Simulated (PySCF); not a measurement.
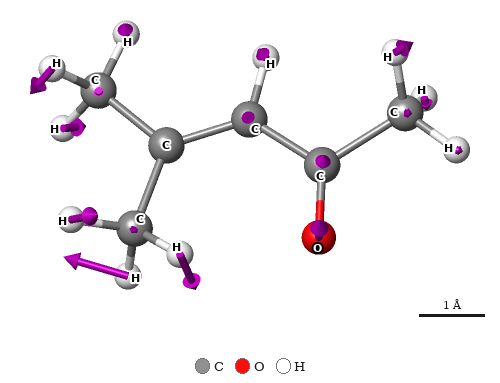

A relaxation of C6H10O. The starting structure is drawn; purple arrows show the displacements, 3 times their true length. The two geometries are superimposed by the best rigid fit.

The picture is a ball-and-stick view, seen at a tilt.

The start comes from GFN2-xTB.

These are results of PySCF 2.14.0, density-fitted response routines, PBE0-D3(BJ)/def2-SVP geometry optimisation, gas phase, not measurements. 

Atoms of which element are displaced furthest, and by how much?

Answer. Hydrogen: up to 0.35 Å, against 0.19 Å for oxygen.

What happened in the run?

Answer. An H atom moves most after the best rigid fit: 0.35 Å. Largest moves by element: H 0.35 Å, O 0.19 Å, C 0.09 Å. Some distances before and after: C–C 1.465 → 1.481 Å, C–H 1.090 → 1.103 Å, C–C 1.342 → 1.352 Å, C–C 1.491 → 1.495 Å. Over 11 geometry steps the energy falls by 1.17 kcal/mol. Largest force component: 0.54 eV/Å at the start, 0.0071 eV/Å at the end.

Run time: the PBE0-D3(BJ)/def2-SVP geometry optimisation behind this (17 atoms in its input) took 1.8 min on one thread (processor not recorded).
